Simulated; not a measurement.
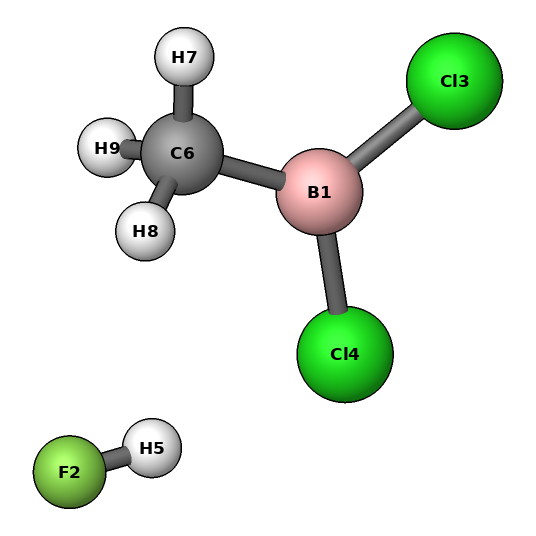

The questions are on Mulliken charges. The computed structure is the end point of a PBE0-D4/def2-TZVP optimisation. Level of theory: RKS PBE0-D4/def2-TZVP.

### Which atom carries the highest charge (most positive or least negative)?

H5 (0.38 e).

### And the lowest?

C6 (−0.43 e).

List the Mulliken charges.

```json
{"atom": "B1", "value (e)": "0.19"}
{"atom": "F2", "value (e)": "−0.41"}
{"atom": "Cl3", "value (e)": "−0.09"}
{"atom": "Cl4", "value (e)": "−0.14"}
{"atom": "H5", "value (e)": "0.38"}
{"atom": "C6", "value (e)": "−0.43"}
{"atom": "H7", "value (e)": "0.15"}
{"atom": "H8", "value (e)": "0.17"}
{"atom": "H9", "value (e)": "0.17"}
```

Mulliken values depend strongly on the basis set and can even reverse the polarity of a bond.

Run time: the PBE0-D4/def2-TZVP run behind this (9 atoms in its input) needed 2.2 min of wall time on 4 threads (processor not recorded). The program was a development build.
